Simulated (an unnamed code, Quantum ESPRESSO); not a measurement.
# Gate doping of 1T-ZrSeTe, 1 layer, part 3 of 7

Wanted: induced charge and band edges of 1T-ZrSeTe, 1 layer beside a charged plate.

Quantum ESPRESSO 7.5; plane-wave DFT, PBE, GBRV ultrasoft pseudopotentials; geometry by the unnamed code with PAW datasets.

So far. Step 3 (Self-consistent run: neutral sheet, no gate): The run needed 17 iterations to bring the estimated error under 1e-07 Ry.

### 6. Bands along a path: neutral sheet, no gate

The density is frozen and the levels are solved along a path.

The input, g0.bands.in:

```
&control
  prefix = 'g0.bands'
  outdir = './out'
  pseudo_dir = './pseudo'
  calculation = 'bands'
  tefield = .true.
  dipfield = .true.
/
&system
  ibrav = 0
  nat = 3
  ntyp = 3
  ecutwfc = 40
  ecutrho = 200
  occupations = 'smearing'
  smearing = 'fd'
  degauss = 0.004
  edir = 3
  emaxpos = 0.214368
  eopreg = 0.01
  eamp = 0.0
  nbnd = 18
/
&electrons
  conv_thr = 1e-07
  mixing_beta = 0.4
  electron_maxstep = 120
  mixing_mode = 'local-TF'
/
ATOMIC_SPECIES
  Te  127.6000  te_pbe_v1.uspp.F.UPF
  Zr  91.2240  zr_pbe_v1.uspp.F.UPF
  Se  78.9710  se_pbe_v1.uspp.F.UPF
CELL_PARAMETERS angstrom
  3.88877605562640 0.00000000000000 0.00000000000000
  -1.94438802781320 3.36777885380111 0.00000000000000
  0.00000000000000 0.00000000000000 25.62198496700000
ATOMIC_POSITIONS crystal
  Te  0.666666666667 0.333333333333 0.433514181138
  Zr  0.000000000000 -0.000000000000 0.507152289403
  Se  0.333333333333 0.666666666667 0.564929287259
K_POINTS crystal_b
4
  0.0000000000 0.0000000000 0.0000000000 14
  0.5000000000 0.0000000000 0.0000000000 14
  0.3333333333 0.3333333333 0.0000000000 14
  0.0000000000 0.0000000000 0.0000000000 1
```

On the command line:

```bash
> cp -r out/g0.save out/g0.bands.save
> cp out/g0.xml out/g0.bands.xml
> OMP_NUM_THREADS=1 mpirun -n 4 pw.x -nk 4 -in g0.bands.in > g0.bands.out
```

Log:

```text
[banner, memory and clock lines left out]
Program PWSCF v.7.5 starts

          URL

     Presently no symmetry can be used with electric field

     Atomic positions and unit cell read from directory:
     ./out/g0.bands.save/

     G-vector sticks info

     bravais-lattice index     =            0
     lattice parameter (alat)  =       7.3487  a.u.
     unit-cell volume          =    2264.4664 (a.u.)^3
     number of atoms/cell      =            3
     number of atomic types    =            3
     number of electrons       =        24.00
     number of Kohn-Sham states=           18
     kinetic-energy cutoff     =      40.0000  Ry
     charge density cutoff     =     200.0000  Ry
     Exchange-correlation= SLA  PW   PBE  PBE
                           (   1   4   3   4   0   0   0)

     celldm(1)=   7.348722  celldm(2)=   0.000000  celldm(3)=   0.000000
     celldm(4)=   0.000000  celldm(5)=   0.000000  celldm(6)=   0.000000

     crystal axes: (cart. coord. in units of alat)
               a(1) = (   1.000000   0.000000   0.000000 )
               a(2) = (  -0.500000   0.866025   0.000000 )
               a(3) = (   0.000000   0.000000   6.588702 )

     reciprocal axes: (cart. coord. in units 2 pi/alat)
               b(1) = (  1.000000  0.577350 -0.000000 )
               b(2) = (  0.000000  1.154701  0.000000 )
               b(3) = (  0.000000 -0.000000  0.151775 )

     PseudoPot. # 1 for Te read from file:
     ./pseudo/te_pbe_v1.uspp.F.UPF
     Pseudo is Ultrasoft + core correction, Zval =  6.0
     Generated by new atomic code, or converted to UPF format
     Using radial grid of  891 points,  5 beta functions with:
                l(1) =   0
                l(2) =   0
                l(3) =   1
                l(4) =   1
                l(5) =   2
     Q(r) pseudized with  6 coefficients,  rinner =    1.800   1.800   1.800
                                                       1.800   1.800

     PseudoPot. # 2 for Zr read from file:
     ./pseudo/zr_pbe_v1.uspp.F.UPF
     Pseudo is Ultrasoft + core correction, Zval = 12.0
     Generated by new atomic code, or converted to UPF format
     Using radial grid of  887 points,  6 beta functions with:
                l(1) =   0
                l(2) =   0
                l(3) =   1
                l(4) =   1
                l(5) =   2
                l(6) =   2
     Q(r) pseudized with  6 coefficients,  rinner =    1.200   1.200   1.200
                                                       1.200   1.200

     PseudoPot. # 3 for Se read from file:
     ./pseudo/se_pbe_v1.uspp.F.UPF
     Pseudo is Ultrasoft + core correction, Zval =  6.0
     Generated by new atomic code, or converted to UPF format
     Using radial grid of  877 points,  6 beta functions with:
                l(1) =   0
                l(2) =   0
                l(3) =   1
                l(4) =   1
                l(5) =   2
                l(6) =   2
     Q(r) pseudized with  8 coefficients,  rinner =    1.300   1.300   1.300
                                                       1.300   1.300

     atomic species   valence    mass     pseudopotential
     Te                6.00   127.60000     Te( 1.00)
     Zr               12.00    91.22400     Zr( 1.00)
     Se                6.00    78.97100     Se( 1.00)

     No symmetry found

   Cartesian axes

     site n.     atom                  positions (alat units)
         1        Te     tau(   1) = (   0.5000000   0.2886751   2.8562956  )
         2        Zr     tau(   2) = (   0.0000000   0.0000000   3.3414751  )
         3        Se     tau(   3) = (  -0.0000000   0.5773503   3.7221505  )

     number of k points=    43  Fermi-Dirac smearing, width (Ry)=  0.0040
                       cart. coord. in units 2pi/alat
        k(    1) = (   0.0000000   0.0000000   0.0000000), wk =   0.0465116
        k(    2) = (   0.0357143   0.0206197   0.0000000), wk =   0.0465116
        k(    3) = (   0.0714286   0.0412393   0.0000000), wk =   0.0465116
        k(    4) = (   0.1071429   0.0618590   0.0000000), wk =   0.0465116
        k(    5) = (   0.1428571   0.0824786   0.0000000), wk =   0.0465116
        k(    6) = (   0.1785714   0.1030983   0.0000000), wk =   0.0465116
        k(    7) = (   0.2142857   0.1237179   0.0000000), wk =   0.0465116
        k(    8) = (   0.2500000   0.1443376   0.0000000), wk =   0.0465116
        k(    9) = (   0.2857143   0.1649572   0.0000000), wk =   0.0465116
        k(   10) = (   0.3214286   0.1855769   0.0000000), wk =   0.0465116
        k(   11) = (   0.3571429   0.2061965   0.0000000), wk =   0.0465116
        k(   12) = (   0.3928571   0.2268162   0.0000000), wk =   0.0465116
        k(   13) = (   0.4285714   0.2474358   0.0000000), wk =   0.0465116
        k(   14) = (   0.4642857   0.2680555   0.0000000), wk =   0.0465116
        k(   15) = (   0.5000000   0.2886751   0.0000000), wk =   0.0465116
        k(   16) = (   0.4880952   0.3092948   0.0000000), wk =   0.0465116
        k(   17) = (   0.4761905   0.3299144   0.0000000), wk =   0.0465116
        k(   18) = (   0.4642857   0.3505341   0.0000000), wk =   0.0465116
        k(   19) = (   0.4523810   0.3711537   0.0000000), wk =   0.0465116
        k(   20) = (   0.4404762   0.3917734   0.0000000), wk =   0.0465116
        k(   21) = (   0.4285714   0.4123930   0.0000000), wk =   0.0465116
        k(   22) = (   0.4166667   0.4330127   0.0000000), wk =   0.0465116
        k(   23) = (   0.4047619   0.4536324   0.0000000), wk =   0.0465116
        k(   24) = (   0.3928571   0.4742520   0.0000000), wk =   0.0465116
        k(   25) = (   0.3809524   0.4948717   0.0000000), wk =   0.0465116
        k(   26) = (   0.3690476   0.5154913   0.0000000), wk =   0.0465116
        k(   27) = (   0.3571429   0.5361110   0.0000000), wk =   0.0465116
        k(   28) = (   0.3452381   0.5567306   0.0000000), wk =   0.0465116
        k(   29) = (   0.3333333   0.5773503   0.0000000), wk =   0.0465116
        k(   30) = (   0.3095238   0.5361110   0.0000000), wk =   0.0465116
        k(   31) = (   0.2857143   0.4948717   0.0000000), wk =   0.0465116
        k(   32) = (   0.2619048   0.4536324   0.0000000), wk =   0.0465116
        k(   33) = (   0.2380952   0.4123930   0.0000000), wk =   0.0465116
        k(   34) = (   0.2142857   0.3711537   0.0000000), wk =   0.0465116
        k(   35) = (   0.1904762   0.3299144   0.0000000), wk =   0.0465116
        k(   36) = (   0.1666667   0.2886751   0.0000000), wk =   0.0465116
        k(   37) = (   0.1428571   0.2474358   0.0000000), wk =   0.0465116
        k(   38) = (   0.1190476   0.2061965   0.0000000), wk =   0.0465116
[...]
2.0658   3.4773

          k = 0.3214 0.1856 0.0000 (  9681 PWs)   bands (ev):

   -51.5434 -29.6086 -29.5419 -29.5314 -14.4858 -12.3688  -5.8217  -5.2002
    -4.7300  -4.4356  -3.2070  -2.7006  -1.5108   0.1654   0.2776   1.7886
     2.1156   3.4053

          k = 0.3571 0.2062 0.0000 (  9671 PWs)   bands (ev):

   -51.5426 -29.6214 -29.5389 -29.5343 -14.4385 -12.2731  -6.0045  -5.2651
    -4.6837  -4.4539  -3.3551  -2.7273  -1.5735   0.2113   0.3757   2.0157
     2.1644   3.2193

          k = 0.3929 0.2268 0.0000 (  9643 PWs)   bands (ev):

   -51.5420 -29.6320 -29.5367 -29.5365 -14.3999 -12.1863  -6.1939  -5.3095
    -4.6111  -4.4739  -3.4735  -2.7403  -1.6205   0.2497   0.4686   2.2011
     2.2054   3.0752

          k = 0.4286 0.2474 0.0000 (  9654 PWs)   bands (ev):

   -51.5414 -29.6399 -29.5385 -29.5346 -14.3714 -12.1162  -6.3538  -5.3202
    -4.5725  -4.4916  -3.5421  -2.7453  -1.6538   0.2804   0.5445   2.2352
     2.2874   3.0509

          k = 0.4643 0.2681 0.0000 (  9630 PWs)   bands (ev):

   -51.5411 -29.6449 -29.5396 -29.5335 -14.3540 -12.0704  -6.4588  -5.3143
    -4.5682  -4.5036  -3.5667  -2.7466  -1.6741   0.3006   0.5935   2.2529
     2.2912   3.0759

          k = 0.5000 0.2887 0.0000 (  9656 PWs)   bands (ev):

   -51.5410 -29.6466 -29.5399 -29.5331 -14.3482 -12.0545  -6.4953  -5.3097
    -4.5719  -4.5078  -3.5707  -2.7467  -1.6810   0.3078   0.6102   2.2586
     2.2838   3.0603

          k = 0.4881 0.3093 0.0000 (  9636 PWs)   bands (ev):

   -51.5410 -29.6463 -29.5404 -29.5330 -14.3474 -12.0532  -6.4895  -5.3111
    -4.5713  -4.5091  -3.5701  -2.7922  -1.6457   0.3064   0.6046   2.2128
     2.2941   3.1094

          k = 0.4762 0.3299 0.0000 (  9628 PWs)   bands (ev):

   -51.5410 -29.6456 -29.5419 -29.5329 -14.3451 -12.0495  -6.4724  -5.3156
    -4.5715  -4.5106  -3.5691  -2.9125  -1.5553   0.3027   0.5878   2.1102
     2.3134   3.2280

          k = 0.4643 0.3505 0.0000 (  9642 PWs)   bands (ev):

   -51.5409 -29.6443 -29.5443 -29.5327 -14.3415 -12.0435  -6.4439  -5.3231
    -4.5775  -4.5063  -3.5701  -3.0775  -1.4369   0.2976   0.5602   1.9863
     2.3404   3.3385

          k = 0.4524 0.3712 0.0000 (  9636 PWs)   bands (ev):

   -51.5409 -29.6426 -29.5475 -29.5324 -14.3366 -12.0353  -6.4045  -5.3339
    -4.5919  -4.4923  -3.5773  -3.2631  -1.3093   0.2918   0.5226   1.8626
     2.3720   3.4235

          k = 0.4405 0.3918 0.0000 (  9628 PWs)   bands (ev):

   -51.5408 -29.6404 -29.5516 -29.5321 -14.3307 -12.0252  -6.3544  -5.3478
    -4.6134  -4.4700  -3.6018  -3.4456  -1.1817   0.2853   0.4768   1.7505
     2.4035   3.5154

          k = 0.4286 0.4124 0.0000 (  9632 PWs)   bands (ev):

   -51.5407 -29.6378 -29.5563 -29.5318 -14.3240 -12.0134  -6.2942  -5.3644
    -4.6420  -4.4413  -3.6979  -3.5612  -1.0579   0.2755   0.4257   1.6567
     2.4303   3.6128

          k = 0.4167 0.4330 0.0000 (  9648 PWs)   bands (ev):

   -51.5405 -29.6348 -29.5616 -29.5314 -14.3168 -12.0005  -6.2245  -5.3832
    -4.6815  -4.4078  -3.8573  -3.6079  -0.9387   0.2565   0.3749   1.5860
     2.4480   3.7095

          k = 0.4048 0.4536 0.0000 (  9636 PWs)   bands (ev):

   -51.5404 -29.6314 -29.5673 -29.5310 -14.3095 -11.9869  -6.1462  -5.4032
    -4.7391  -4.3706  -4.0017  -3.6512  -0.8235   0.2204   0.3315   1.5414
     2.4534   3.7983

          k = 0.3929 0.4743 0.0000 (  9642 PWs)   bands (ev):

   -51.5403 -29.6276 -29.5732 -29.5306 -14.3024 -11.9732  -6.0602  -5.4234
    -4.8222  -4.3310  -4.1090  -3.7007  -0.7116   0.1671   0.2956   1.5237
     2.4448   3.8721

          k = 0.3810 0.4949 0.0000 (  9654 PWs)   bands (ev):

   -51.5402 -29.6236 -29.5793 -29.5302 -14.2959 -11.9601  -5.9681  -5.4430
    -4.9301  -4.2903  -4.1750  -3.7559  -0.6031   0.1060   0.2597   1.5304
     2.4225   3.9259

          k = 0.3690 0.5155 0.0000 (  9646 PWs)   bands (ev):

   -51.5401 -29.6195 -29.5853 -29.5299 -14.2902 -11.9484  -5.8722  -5.4622
    -5.0508  -4.2508  -4.2072  -3.8136  -0.4999   0.0458   0.2200   1.5556
     2.3895   3.9593

          k = 0.3571 0.5361 0.0000 (  9626 PWs)   bands (ev):

   -51.5400 -29.6153 -29.5909 -29.5297 -14.2858 -11.9390  -5.7765  -5.4828
    -5.1663  -4.2228  -4.2099  -3.8682  -0.4080  -0.0052   0.1782   1.5897
     2.3524   3.9764

          k = 0.3452 0.5567 0.0000 (  9608 PWs)   bands (ev):

   -51.5400 -29.6116 -29.5956 -29.5295 -14.2830 -11.9326  -5.6903  -5.5098
    -5.2533  -4.2206  -4.1854  -3.9103  -0.3412  -0.0362   0.1403   1.6197
     2.3217   3.9828

          k = 0.3333 0.5774 0.0000 (  9612 PWs)   bands (ev):

   -51.5400 -29.6098 -29.5976 -29.5295 -14.2820 -11.9303  -5.6463  -5.5315
    -5.2855  -4.2188  -4.1755  -3.9268  -0.3179  -0.0419   0.1218   1.6321
     2.3094   3.9841

          k = 0.3095 0.5361 0.0000 (  9610 PWs)   bands (ev):

   -51.5401 -29.6144 -29.5916 -29.5297 -14.2865 -11.9411  -5.7493  -5.4874
    -5.1863  -4.2359  -4.1962  -3.8689  -0.3725  -0.0716   0.2079   1.5829
     2.3564   3.9856

          k = 0.2857 0.4949 0.0000 (  9635 PWs)   bands (ev):

   -51.5403 -29.6194 -29.5817 -29.5306 -14.3009 -11.9765  -5.8472  -5.4517
    -5.0137  -4.2631  -4.2220  -3.7428  -0.4719  -0.1184   0.3442   1.4861
     2.4389   4.0064

          k = 0.2619 0.4536 0.0000 (  9659 PWs)   bands (ev):

   -51.5407 -29.6211 -29.5716 -29.5321 -14.3262 -12.0384  -5.8724  -5.4168
    -4.8675  -4.3353  -4.1573  -3.5852  -0.5876  -0.1433   0.4363   1.4077
     2.4718   4.0696

          k = 0.2381 0.4124 0.0000 (  9667 PWs)   bands (ev):

   -51.5414 -29.6188 -29.5617 -29.5342 -14.3628 -12.1244  -5.8264  -5.3727
    -4.7671  -4.4378  -3.9984  -3.4096  -0.7055  -0.1637   0.4838   1.3537
     2.4205   4.1749

          k = 0.2143 0.3712 0.0000 (  9681 PWs)   bands (ev):

   -51.5422 -29.6124 -29.5526 -29.5368 -14.4102 -12.2284  -5.7339  -5.3039
    -4.7454  -4.4822  -3.7938  -3.2275  -0.8068  -0.2043   0.5121   1.3075
     2.2867   4.1814

          k = 0.1905 0.3299 0.0000 (  9671 PWs)   bands (ev):

   -51.5431 -29.6024 -29.5454 -29.5387 -14.4673 -12.3422  -5.6301  -5.2255
    -4.7977  -4.3991  -3.5745  -3.0525  -0.8730  -0.2671   0.5115   1.2884
     2.0873   3.9128

          k = 0.1667 0.2887 0.0000 (  9707 PWs)   bands (ev):

   -51.5442 -29.5895 -29.5457 -29.5345 -14.5320 -12.4571  -5.5337  -5.2548
    -4.7274  -4.2483  -3.3503  -2.9013  -0.8957  -0.3343   0.4487   1.3362
     1.8533   3.6217

          k = 0.1429 0.2474 0.0000 (  9701 PWs)   bands (ev):

   -51.5453 -29.5748 -29.5490 -29.5282 -14.6011 -12.5660  -5.4879  -5.3305
    -4.5809  -4.0105  -3.1244  -2.7855  -0.8842  -0.3865   0.3261   1.4443
     1.6359   3.3406

          k = 0.1190 0.2062 0.0000 (  9723 PWs)   bands (ev):

   -51.5464 -29.5608 -29.5511 -29.5225 -14.6707 -12.6633  -5.6086  -5.2377
    -4.4958  -3.6560  -2.9351  -2.6740  -0.8633  -0.4226   0.1733   1.4287
     1.6428   3.0761

          k = 0.0952 0.1650 0.0000 (  9697 PWs)   bands (ev):

   -51.5474 -29.5583 -29.5420 -29.5179 -14.7363 -12.7455  -5.7560  -5.0820
    -4.4723  -3.2448  -2.8656  -2.4650  -0.8536  -0.4776   0.0123   1.3868
     1.8054   2.8239

          k = 0.0714 0.1237 0.0000 (  9727 PWs)   bands (ev):

   -51.5482 -29.5609 -29.5291 -29.5143 -14.7931 -12.8105  -5.8835  -4.9039
    -4.4797  -3.0680  -2.6362  -2.1899  -0.8603  -0.5924  -0.1541   1.4902
     1.9594   2.5767

          k = 0.0476 0.0825 0.0000 (  9759 PWs)   bands (ev):

   -51.5489 -29.5631 -29.5187 -29.5118 -14.8371 -12.8573  -5.9798  -4.7240
    -4.4971  -3.1636  -2.1792  -1.9050  -0.8892  -0.7626  -0.3318   1.7130
     2.0789   2.3441

          k = 0.0238 0.0412 0.0000 (  9755 PWs)   bands (ev):

   -51.5493 -29.5646 -29.5120 -29.5102 -14.8648 -12.8855  -6.0396  -4.5774
    -4.5120  -3.2781  -1.7459  -1.6460  -0.9684  -0.9525  -0.4934   1.9547
     2.1504   2.1849

          k = 0.0000 0.0000 0.0000 (  9775 PWs)   bands (ev):

   -51.5495 -29.5651 -29.5097 -29.5097 -14.8743 -12.8949  -6.0598  -4.5177
    -4.5177  -3.3289  -1.5093  -1.5093  -1.0667  -1.0667  -0.5598   2.0212
     2.1801   2.1801

     XML data file, pseudopotentials, collected wavefunctions

[key lines of the parts left out:]
Dipole field         -0.0000 Ry au,
```

Numbers from this step:

```
valence top, on the run's zero       : -1.509 eV
conduction bottom, on the run's zero : -1.681 eV
```

Band numbers count within the set of bands kept for display. Electronic bands along the path, in eV, zero at the Fermi level; # counts the bands kept:

```
point     #3     #4     #5     #6    #7    #8    #9   #10
    Γ  -2.80  -1.61   0.21   0.21  0.65  0.65  1.16  3.74
    M  -2.85  -2.79  -1.85  -1.03  0.04  2.03  2.33  3.98
    K  -3.56  -2.50  -2.45  -2.21  1.40  1.68  1.84  3.35
    Γ  -2.80  -1.61   0.21   0.21  0.65  0.65  1.16  3.74
```

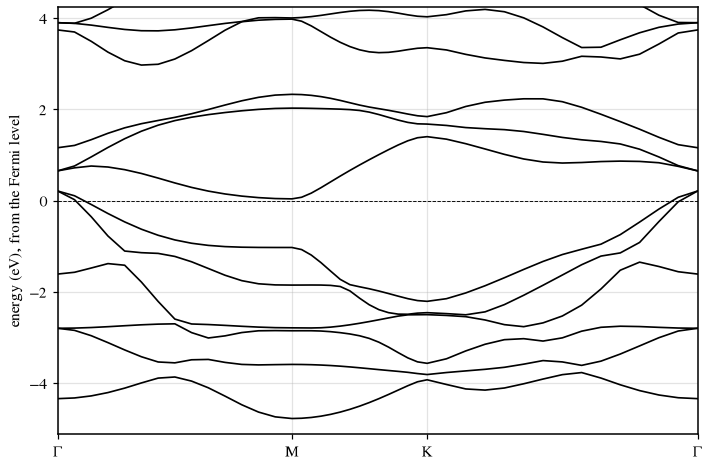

Electronic bands along the path.

By band count these two levels touch or overlap: there is no gap, and they are no band edges.

[end of part 3 of 7]

[Logs are printed without paths, hosts, clocks, repeated set-up lines and the standing remarks that a program may print on its own settings, such as how far it seeks lower states.]

[Hosts, paths, dates, database ids (printed as entryN), source tags and the programs' standing remarks are cut or masked in the printed files.]

[Maps of the electrostatic potential energy from the unnamed code leave out the sawtooth potential of an applied field or a dipole correction, so their vacuum need not be flat; planar profiles and work functions include it.]
